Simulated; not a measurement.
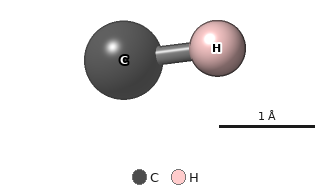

Fig. 1: The structure as given in the input (ball-and-stick view, seen at a tilt).

**Geometry relaxation, with input and output: CH**

- system: CH, multiplicity 2
- method: B3LYP/def2-SVP, UKS

Figures and captions count atoms from 1; the log counts them from 0 in places.

**The program's output**
```
The last accepted step is kept in runs//last_step.txt (removed where the run ends without a failure and the disk answers)
Functional definition: B3LYP
  name "B3LYP"
  parameter a0 = 0.2
  parameter ax = 0.72
  parameter ac = 0.81
  exchange = (1 - a0 - ax)*slater_x + ax*b88_x + a0*exact_x
  correlation = (1 - ac)*vwn_rpa_c + ac*lyp_c
219 factors; integrals over basis functions are off by at most 1.2e-4 eV
mean field evaluation 1: about -1045.8530 eV, gradient 7.0e0 eV
mean field evaluation 2: about -1046.0489 eV, gradient 4.6e0 eV
mean field evaluation 4: about -1046.1845 eV, gradient 5.2e-2 eV
mean field evaluation 8: about -1046.1840 eV, gradient 3.9e-4 eV
mean field evaluation 16: about -1046.1852 eV, gradient 1.1e-1 eV
mean field evaluation 32: about -1046.0363 eV, gradient 1.3e0 eV
mean field -1046.18530330 eV, -38.4466007664 hartree, gradient 1.0e-5 eV, S^2 0.801700; 4 other end points of the search recorded, 0 dependent functions left out
the calculation of the forces begins
reference -1046.18541481 eV, -38.4466048643 hartree; 4, 3 occupied and 15, 16 virtual orbitals, 219 factors
relax step   1: F+E_penalty+E_count = -1046.18530330 eV  Δ(F+E_penalty+E_count) = +0.000e0 eV  max|allowed force component| = 2.146e0 eV/Å  Δτ_max = 0.0000 Å  (83 SCF iters, accepted)
these checks for a lower state are left out or cut short: starts, cluster_reference, orbital_swaps, neighbouring_geometries, increment
219 factors; integrals over basis functions are off by at most 1.4e-4 eV
mean field -1046.25030123 eV, -38.4489893963 hartree, gradient 6.3e-6 eV, S^2 0.776295; 0 other end points of the search recorded, 0 dependent functions left out
the calculation of the forces begins
reference -1046.25041350 eV, -38.4489935219 hartree; 4, 3 occupied and 15, 16 virtual orbitals, 219 factors
relax step   2: F+E_penalty+E_count = -1046.25030123 eV  Δ(F+E_penalty+E_count) = -6.500e-2 eV  max|allowed force component| = 6.240e-1 eV/Å  Δτ_max = 0.0227 Å  (36 SCF iters, accepted)
these checks for a lower state are left out or cut short: starts, cluster_reference, orbital_swaps, neighbouring_geometries, increment
219 factors; integrals over basis functions are off by at most 1.5e-4 eV
mean field evaluation 64: about -1046.2576 eV, gradient 2.6e-6 eV
mean field -1046.25755520 eV, -38.4492559748 hartree, gradient 1.0e-7 eV, S^2 0.764945; 0 other end points of the search recorded, 0 dependent functions left out
the calculation of the forces begins
reference -1046.25766791 eV, -38.4492601168 hartree; 4, 3 occupied and 15, 16 virtual orbitals, 219 factors
relax step   3: F+E_penalty+E_count = -1046.25755520 eV  Δ(F+E_penalty+E_count) = -7.254e-3 eV  max|allowed force component| = 7.100e-2 eV/Å  Δτ_max = 0.0100 Å  (80 SCF iters, accepted)
these checks for a lower state are left out or cut short: starts, cluster_reference, orbital_swaps, neighbouring_geometries, increment
219 factors; integrals over basis functions are off by at most 1.5e-4 eV
mean field -1046.25765840 eV, -38.4492597674 hartree, gradient 2.2e-7 eV, S^2 0.763363; 0 other end points of the search recorded, 0 dependent functions left out
the calculation of the forces begins
reference -1046.25777118 eV, -38.4492639119 hartree; 4, 3 occupied and 15, 16 virtual orbitals, 219 factors
relax step   4: F+E_penalty+E_count = -1046.25765840 eV  Δ(F+E_penalty+E_count) = -1.032e-4 eV  max|allowed force component| = 8.305e-4 eV/Å  Δτ_max = 0.0014 Å  (70 SCF iters, accepted)
219 factors; integrals over basis functions are off by at most 1.5e-4 eV
mean field evaluation 96: about -1046.2424 eV, gradient 4.6e-1 eV
```

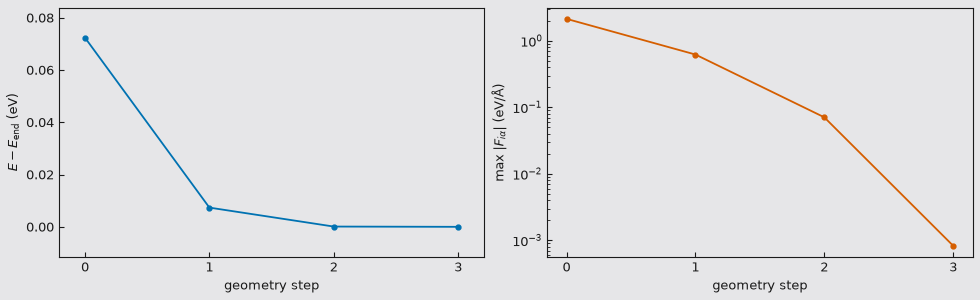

Fig. 2: Progress of the relaxation, step by step (the first geometry is step 0 here and step 1 in the log).

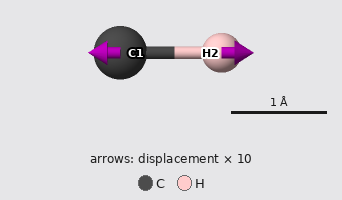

Fig. 3: The starting structure with the displacements as pink arrows, magnified 10 times (ball-and-stick view, seen on its broad side). The two geometries are laid on each other by the best rigid fit. The largest moves after the best rigid fit, 0.034 Å, are those of C1 and H2. Largest moves by element: C 0.034 Å, H 0.034 Å. Among the contacts that change: C1–H2 1.067 → 1.135 Å. Over 3 geometry steps the energy falls by 0.072 eV. Largest force component: 2.1 eV/Å at the start, 0.00083 eV/Å at the end. (Atoms are counted from 1 in the order of the input.)

```
mean field -1046.25765840 eV, -38.4492597674 hartree, gradient 2.2e-7 eV, S^2 0.763363; 5 other end points of the search recorded, 0 dependent functions left out
the calculation of the forces begins
reference -1046.25777118 eV, -38.4492639119 hartree; 4, 3 occupied and 15, 16 virtual orbitals, 219 factors
Total energy: -1046.25777118 eV, -38.4492639119 hartree
Atom 0 at     0.217214     2.737761     0.333143 Å, force    -0.000062     0.000831     0.000286 eV/Å
Atom 1 at     0.136786     3.808339     0.701457 Å, force     0.000062    -0.000831    -0.000286 eV/Å
Dipole moment:    -0.022068     0.294697     0.098267 e Å
```

**Trajectory as extended XYZ (Å, eV, eV/Å), 4 frames, from step=1 to step=4**
```
2
Properties=species:S:1:pos:R:3:forces:R:3 step=1 energy=-1046.18530
C     0.2148    2.7699    0.3442    0.1612  -2.1460  -0.7383
H     0.1392    3.7762    0.6904   -0.1612   2.1460   0.7383
2
Properties=species:S:1:pos:R:3:forces:R:3 step=2 energy=-1046.25030
C     0.2164    2.7485    0.3368    0.0469  -0.6240  -0.2147
H     0.1376    3.7976    0.6978   -0.0469   0.6240   0.2147
2
Properties=species:S:1:pos:R:3:forces:R:3 step=3 energy=-1046.25755
C     0.2171    2.7391    0.3336    0.0053  -0.0710  -0.0244
H     0.1369    3.8070    0.7010   -0.0053   0.0710   0.0244
2
Properties=species:S:1:pos:R:3:forces:R:3 step=4 energy=-1046.25766
C     0.2172    2.7378    0.3331   -0.0001   0.0008   0.0003
H     0.1368    3.8083    0.7015    0.0001  -0.0008  -0.0003
```

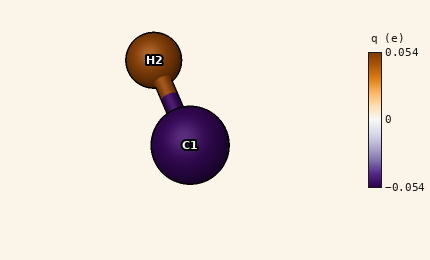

Fig. 4: Mulliken charges, as the colour of each atom (ball-and-stick view, seen at an oblique angle; atoms are numbered from 1 in the order of the input). By element: C −0.05 and H +0.05 e.

The run was set up as follows.

**Input file**
```yaml
crystal:
  periodic: [false, false, false]
  atoms:
    - {symbol: C, position_ang: [0.214800, 2.769900, 0.344200]}
    - {symbol: H, position_ang: [0.139200, 3.776200, 0.690400]}
basis:
  gaussian:
    orbitals: def2-SVP
magnetization:
  spin_polarized: true
  initial_magnetization: 1
hamiltonian:
  xc: {name: B3LYP}
relax: {}
```

Launched with:
```bash
dft run job.yaml --threads 1 --pin off --max-ram 3480MiB --events-out events.jsonl --progress --plain --runs-dir runs
```

**Results in brief**

```tsv
quantity	value
outcome	converged
total energy	−38.449264 hartree
basis functions	19
largest force	0.001 eV/Å
⟨S²⟩	0.763
SCF solution under orbital rotations	stable
dipole moment	1.50 D
hardware	1 thread of Intel Xeon @ 2.90GHz (Ice Lake), 32 GiB of memory available, shared host
wall time	2.7 s
peak memory	0.097 GiB
```
